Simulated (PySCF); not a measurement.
## A study: C5H7N2, charge +1, SMILES `C[n+]1ccccn1`

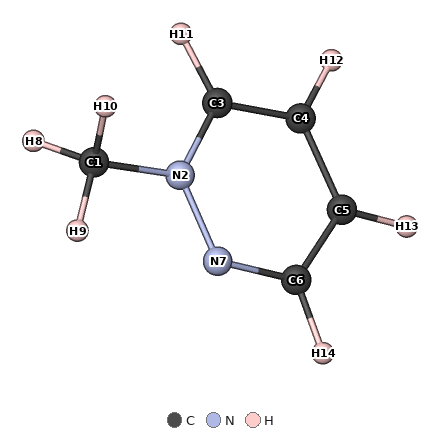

The molecule, with its atoms numbered as below. No frequency check shows the geometry to be a minimum.

Cartesian coordinates (Å):

```
C1      -2.2772   -0.0321    0.0011
N2      -0.8370    0.0117   -0.0009
C3      -0.1771    1.1675   -0.0017
C4       1.2123    1.1657    0.0001
C5       1.8626   -0.0581    0.0016
C6       1.0638   -1.2060   -0.0005
N7      -0.2463   -1.1435   -0.0012
H8      -2.6767    0.4654   -0.8807
H9      -2.5883   -1.0755    0.0019
H10     -2.6738    0.4658    0.8893
H11     -0.7549    2.0807   -0.0034
H12      1.7552    2.0983    0.0006
H13      2.9386   -0.1296    0.0043
H14      1.4769   -2.2044   -0.0013
```

### 1. Bonding charge

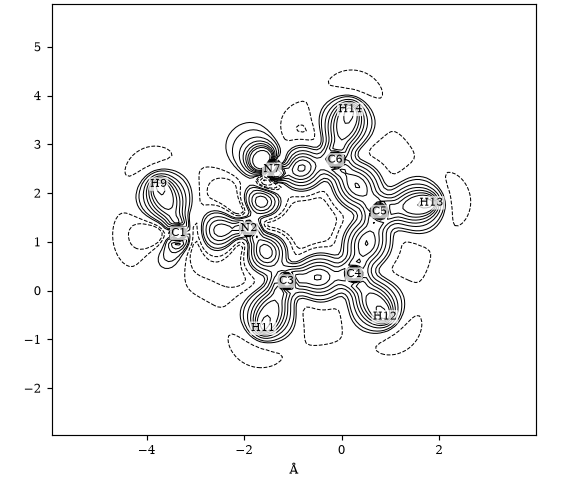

Deformation density (molecule less spherical, spin-averaged free atoms) in a plane through 12 of the atoms; contours at ±0.05 to ±0.8 e/Å³; solid lines: gain, dashed lines: loss.

Computed with PySCF, PBE/6-311G**, geometry: GFN2-xTB.

Question: Describe the bonding that the map shows.

Answer: The five largest and four smallest: C6–H14: +0.77 e/Å³ at the bond critical point (bond length 1.08 Å, Mayer order 0.9). C3–H11: +0.76 e/Å³ at the bond critical point (bond length 1.08 Å, Mayer order 0.9). C5–H13: +0.75 e/Å³ at the bond critical point (bond length 1.08 Å, Mayer order 0.9). C4–H12: +0.74 e/Å³ at the bond critical point (bond length 1.08 Å, Mayer order 0.9). C1–H9: +0.73 e/Å³ at the bond critical point (bond length 1.09 Å, Mayer order 0.9). C6–N7: +0.45 e/Å³ at the bond critical point (bond length 1.31 Å, Mayer order 1.5). N2–N7: +0.45 e/Å³ at the bond critical point (bond length 1.30 Å, Mayer order 1.3). N2–C3: +0.36 e/Å³ at the bond critical point (bond length 1.33 Å, Mayer order 1.3). C1–N2: +0.12 e/Å³ at the bond critical point (bond length 1.44 Å, Mayer order 0.9); up to 0.6 Å beside the axis the gain reaches +0.47 e/Å³. In all, 2.8 electrons gather in the regions of gain relative to the promolecule of neutral atoms (the regions of loss give up this much and the cation's charge besides). A small or negative value marks a very polar bond, one between electron-rich atoms, whose free-atom densities already overlap strongly, a long bond to a heavier atom, or a closed-shell contact such as a hydrogen bond.

Question: Where do the Hirshfeld charges lie?

Answer: The highest Hirshfeld charge is on N2 (+0.14 e), the lowest on C1 (−0.02 e).

### 2. Bond critical points

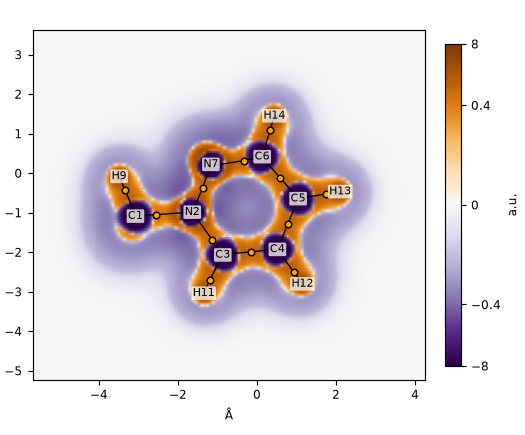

Negative Laplacian of the density (−∇²ρ) in a plane through 12 of the atoms (orange positive, purple negative, colour scale in a.u., logarithmic beyond ±0.04), with bond paths and bond critical points (dots).

Question: At which bond critical points in this plane is charge locally concentrated, and at which depleted?

Answer: Concentrated (∇²ρ < 0): N2–N7 (−0.88 a.u.); C6–N7 (−0.77 a.u.); N2–C3 (−0.65 a.u.); C4–C5 (−0.87 a.u.); C3–C4 (−0.86 a.u.); C5–C6 (−0.84 a.u.); C6–H14 (−1.04 a.u.); C3–H11 (−1.02 a.u.); C5–H13 (−1.02 a.u.); C4–H12 (−1.01 a.u.); C1–H9 (−0.97 a.u.); C1–N2 (−0.53 a.u.). At none is it depleted.

Question: Where along C6–H14 does the critical point lie?

Answer: 0.71 Å from C6 and 0.37 Å from H14.

### 3. Local ionisation energy

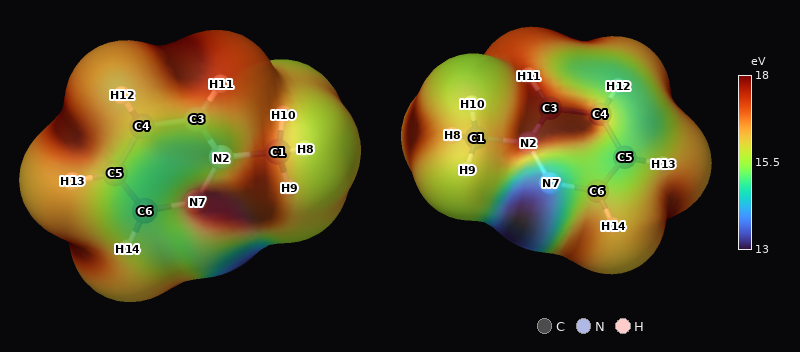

Average local ionisation energy on the surface of electron density 0.001 a.u. (back view left, front view right).

Question: Where are the most loosely bound electrons on this surface?

Answer: The lowest value is 13.0 eV, 1.9 Å from N7. Further minima include 14.9 eV, over C4, off the plane of its three bonds (2.0 Å), and at like points elsewhere; 15.5 eV, 1.3 Å from H10; 16.1 eV, 1.3 Å from H14. For comparison, the highest occupied orbital lies at −12.0 eV.

Question: What volume does the surface enclose?

Answer: About 124 Å³.

### 4. Localised orbitals

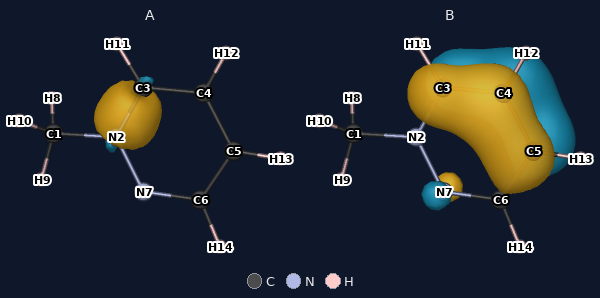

Intrinsic bond orbitals (IBO), occupied; each surface holds about 70 % of the orbital's density. Energies are diagonal elements of the Fock matrix.

Level of theory: LDA (SVWN)/6-311G** (PySCF), at a geometry from GFN2-xTB.

Question: Identify each orbital.

Answer: By panel:
- A: σ bond N2–C3 (N2 59 %, C3 41 %; −25.4 eV)
- B: delocalised π orbital mainly over C4, C5 and C3 (C4 45 %, C5 28 %, C3 22 %; −14.1 eV)

Question: How do all the valence pairs divide up?

Answer: 18 pairs: 14 σ bonds, 3 delocalised π orbitals and 1 lone pair.

Timing: of two timed runs behind this (inputs of 14 atoms), the shorter took 57 s of wall time and the longer 68 s, on one thread of Intel Xeon at 2.5 GHz (Skylake/Cascade Lake). The hosts were shared, so the times are rough.
